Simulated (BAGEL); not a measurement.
# A workflow on Si4H10 (SMILES [SiH3][SiH]([SiH3])[SiH3])

We compute a series of 15 runs (B3LYP/def2-SV(P), RI-MP2/def2-SV(P)) of H10Si4. 

The results are computed with BAGEL 1.2.2.

1 further run of the same task is left out (set aside as unsound or not needed).

## (1) The structure to begin with

Si4H10 has 14 atoms, charge 0, and is taken as a singlet. As SMILES, `[SiH3][SiH]([SiH3])[SiH3]`. One bond was lengthened or shortened from a relaxed shape.

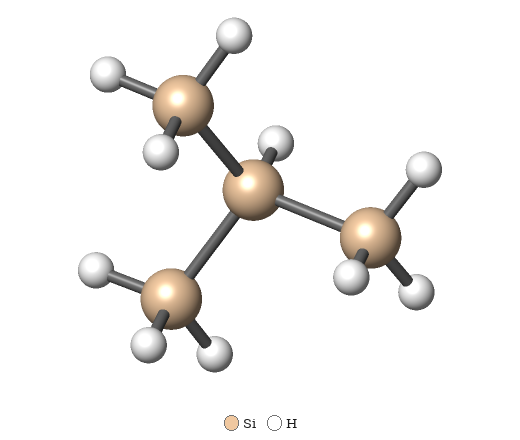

Viewed from a chosen angle; silicon light orange, hydrogen white.

## (2) A single-point energy at B3LYP/def2-SV(P) (density fitting with svp-jkfit) (run 1)

Contents of calc.json:

```json
{ "bagel" : [

{
  "title" : "molecule",
  "basis" : "def2-sv_p_.json",
  "df_basis" : "svp-jkfit",
  "angstrom" : "true",
  "geometry" : [
    { "atom" : "Si", "xyz" : [      -1.441544,       0.460444,      -1.637510 ] },
    { "atom" : "Si", "xyz" : [      -0.292644,      -0.022646,       0.339770 ] },
    { "atom" : "Si", "xyz" : [       1.269056,       1.661814,       0.771800 ] },
    { "atom" : "Si", "xyz" : [       0.805096,      -2.075246,       0.128190 ] },
    { "atom" : "H", "xyz" : [      -2.443744,      -0.597256,      -1.938030 ] },
    { "atom" : "H", "xyz" : [      -2.142454,       1.768744,      -1.535000 ] },
    { "atom" : "H", "xyz" : [      -0.470584,       0.528524,      -2.762880 ] },
    { "atom" : "H", "xyz" : [      -1.264464,      -0.096486,       1.470040 ] },
    { "atom" : "H", "xyz" : [       2.091010,       1.722300,      -0.187470 ] },
    { "atom" : "H", "xyz" : [       2.020366,       1.377124,       2.023970 ] },
    { "atom" : "H", "xyz" : [       0.597686,       2.982664,       0.906200 ] },
    { "atom" : "H", "xyz" : [       1.549586,      -2.406826,       1.372870 ] },
    { "atom" : "H", "xyz" : [       1.773806,      -1.997476,      -0.998470 ] },
    { "atom" : "H", "xyz" : [      -0.165444,      -3.166906,      -0.154240 ] }
  ]
},

{ "title" : "ks", "xc_func" : "b3lyp" },

{ "title" : "print", "file" : "orbitals.molden", "orbitals" : "true" }

]}
```

The basis set def2-SV(P) is read from a file made from the Basis Set Exchange's data (not shown).

Launch:

```
$ BAGEL_NUM_THREADS=1 BAGEL calc.json > calc.out
```

The program printed:

```text
* using 1 threads per process

  ===============================================================
  ===============================================================

  *** Geometry ***

  { "atom" : "Si", "xyz" : [     -2.724123,      0.870113,     -3.094445 ] },
  { "atom" : "Si", "xyz" : [     -0.553017,     -0.042795,      0.642072 ] },
  { "atom" : "Si", "xyz" : [      2.398168,      3.140373,      1.458491 ] },
  { "atom" : "Si", "xyz" : [      1.521411,     -3.921647,      0.242244 ] },
  { "atom" : "H", "xyz" : [     -4.618007,     -1.128650,     -3.662346 ] },
  { "atom" : "H", "xyz" : [     -4.048651,      3.342442,     -2.900730 ] },
  { "atom" : "H", "xyz" : [     -0.889275,      0.998766,     -5.221087 ] },
  { "atom" : "H", "xyz" : [     -2.389491,     -0.182332,      2.777973 ] },
  { "atom" : "H", "xyz" : [      3.951436,      3.254675,     -0.354267 ] },
  { "atom" : "H", "xyz" : [      3.817938,      2.602387,      3.824749 ] },
  { "atom" : "H", "xyz" : [      1.129463,      5.636418,      1.712470 ] },
  { "atom" : "H", "xyz" : [      2.928293,     -4.548242,      2.594348 ] },
  { "atom" : "H", "xyz" : [      3.352008,     -3.774683,     -1.886835 ] },
  { "atom" : "H", "xyz" : [     -0.312644,     -5.984585,     -0.291471 ] },

  Number of auxiliary basis functions:      692

  Since a DF basis is specified, we compute 2- and 3-index integrals:
    o Being stored without compression. Storage requirement is 0.047 GB

  Number of basis functions:       92
  Number of electrons      :       66

    * METHOD: MOLECULE                             0.32

  *** Kohn-Sham DFT ***

    * Removing 25784 points whose weight is below 1.00e-10
    * Grid points: 182900

  === Nuclear Repulsion ===
   329.9515566756

       - DIIS with orbital gradients will be used.

  === KS iteration (b3lyp / def2-sv_p_.json) ===
      0      -1114.34091643          0.11174002           0.68
      1      -1051.08133165          0.07458181           0.66
      2      -1108.98144958          0.07273597           0.68
      3      -1160.82630678          0.05183543           0.67
      4      -1161.17376760          0.04869209           0.63
      5      -1160.19557069          0.06348908           0.63
      6      -1162.72307347          0.02839315           0.61
      7      -1163.32033076          0.01746642           0.63
      8      -1163.64119341          0.00187886           0.64
      9      -1163.64421012          0.00037381           0.65
     10      -1163.64436430          0.00010205           0.64
     11      -1163.64437390          0.00002108           0.65
     12      -1163.64437431          0.00000550           0.64
     13      -1163.64437434          0.00000085           0.61
     14      -1163.64437434          0.00000023           0.60
     15      -1163.64437434          0.00000006           0.68
     16      -1163.64437434          0.00000002           0.70
     17      -1163.64437434          0.00000001           0.67
    * SCF iteration converged.

    * Permanent dipole moment:
           (   -0.033104,    -0.020065,     0.013565) a.u.

    * METHOD: KS                                  12.68

    * METHOD: PRINT                                0.01

  ===============================================================
```

Run time: 14 s. Hardware: 1 thread of AMD EPYC 9R45 (Zen 5), shared host; peak memory 0.83 GiB.

## (3) Bond 9-3 at 1.488 A: a single-point energy at RI-MP2/def2-SV(P) (density fitting with svp-jkfit) (run 2)

Contents of mp2.json:

```json
{ "bagel" : [

{
  "title" : "molecule",
  "basis" : "def2-sv_p_.json",
  "df_basis" : "svp-jkfit",
  "angstrom" : true,
  "geometry" : [
    { "atom" : "Si", "xyz" : [      -1.586606,       0.449770,      -1.468213 ] },
    { "atom" : "Si", "xyz" : [      -0.437706,      -0.033320,       0.509067 ] },
    { "atom" : "Si", "xyz" : [       1.123994,       1.651140,       0.941097 ] },
    { "atom" : "Si", "xyz" : [       0.660034,      -2.085920,       0.297487 ] },
    { "atom" : "H", "xyz" : [      -2.588806,      -0.607930,      -1.768733 ] },
    { "atom" : "H", "xyz" : [      -2.287516,       1.758070,      -1.365703 ] },
    { "atom" : "H", "xyz" : [      -0.615646,       0.517850,      -2.593583 ] },
    { "atom" : "H", "xyz" : [      -1.409526,      -0.107160,       1.639337 ] },
    { "atom" : "H", "xyz" : [       2.091010,       1.722300,      -0.187470 ] },
    { "atom" : "H", "xyz" : [       1.875304,       1.366450,       2.193267 ] },
    { "atom" : "H", "xyz" : [       0.452624,       2.971990,       1.075497 ] },
    { "atom" : "H", "xyz" : [       1.404524,      -2.417500,       1.542167 ] },
    { "atom" : "H", "xyz" : [       1.628744,      -2.008150,      -0.829173 ] },
    { "atom" : "H", "xyz" : [      -0.310506,      -3.177580,       0.015057 ] }
  ]
},

{
  "title" : "hf",
  "charge" : 0
},

{
  "title" : "mp2",
  "charge" : 0,
  "ncore" : 20
}

]}
```

The basis set def2-SV(P) is read from a file made from the Basis Set Exchange's data (not shown).

Launch:

```
$ BAGEL_NUM_THREADS=1 BAGEL mp2.json > mp2.out
```

The program printed:

```text
* using 1 threads per process

  ===============================================================
  ===============================================================

  *** Geometry ***

  { "atom" : "Si", "xyz" : [     -2.998251,      0.849942,     -2.774520 ] },
  { "atom" : "Si", "xyz" : [     -0.827144,     -0.062966,      0.961997 ] },
  { "atom" : "Si", "xyz" : [      2.124041,      3.120202,      1.778416 ] },
  { "atom" : "Si", "xyz" : [      1.247283,     -3.941818,      0.562169 ] },
  { "atom" : "H", "xyz" : [     -4.892134,     -1.148821,     -3.342421 ] },
  { "atom" : "H", "xyz" : [     -4.322779,      3.322271,     -2.580805 ] },
  { "atom" : "H", "xyz" : [     -1.163402,      0.978595,     -4.901162 ] },
  { "atom" : "H", "xyz" : [     -2.663618,     -0.202503,      3.097898 ] },
  { "atom" : "H", "xyz" : [      3.951436,      3.254675,     -0.354267 ] },
  { "atom" : "H", "xyz" : [      3.543811,      2.582216,      4.144674 ] },
  { "atom" : "H", "xyz" : [      0.855335,      5.616247,      2.032395 ] },
  { "atom" : "H", "xyz" : [      2.654166,     -4.568413,      2.914273 ] },
  { "atom" : "H", "xyz" : [      3.077880,     -3.794854,     -1.566910 ] },
  { "atom" : "H", "xyz" : [     -0.586771,     -6.004756,      0.028454 ] },

  Number of auxiliary basis functions:      692

  Since a DF basis is specified, we compute 2- and 3-index integrals:
    o Being stored without compression. Storage requirement is 0.047 GB

  Number of basis functions:       92
  Number of electrons      :       66

    * METHOD: MOLECULE                             0.33

  *** RHF ***

  === Nuclear Repulsion ===
   328.8362575553

      * DIIS with orbital gradients will be used.

  === RHF iteration (def2-sv_p_.json) ===
      0      -1161.06491123          0.00786263           0.12
      1      -1161.14404334          0.00250544           0.10
      2      -1161.15148488          0.00067140           0.10
      3      -1161.15199598          0.00009542           0.10
      4      -1161.15201102          0.00001490           0.10
      5      -1161.15201146          0.00000374           0.10
      6      -1161.15201150          0.00000099           0.10
      7      -1161.15201150          0.00000019           0.10
      8      -1161.15201150          0.00000005           0.11
      9      -1161.15201150          0.00000001           0.12
     10      -1161.15201150          0.00000000           0.11
    * SCF iteration converged.

    * Permanent dipole moment:
           (    0.047477,     0.003626,    -0.055219) a.u.

    * METHOD: HF                                   1.38

  *** RHF ***

  === Nuclear Repulsion ===
   328.8362575553

      * DIIS with orbital gradients will be used.

  === RHF iteration (def2-sv_p_.json) ===
      0      -1161.15201150          0.00000000           0.10
    * SCF iteration converged.

    * Permanent dipole moment:
           (    0.047477,     0.003626,    -0.055219) a.u.

  === DF-MP2 calculation ===

    * freezing 20 orbitals
    * 3-index integral transformation done
    * assembly done

      MP2 correlation energy:   -0.3321972819      0.04

      MP2 total energy:       -1161.4842087832

    * METHOD: MP2                                  0.26

  ===============================================================
```

Wall time 2.2 s (1 thread of AMD EPYC 9R45 (Zen 5), shared host); peak memory 0.21 GiB.

Run 3 isn't shown in full; the table further down has it.

(Continued in part 2 of 2.)
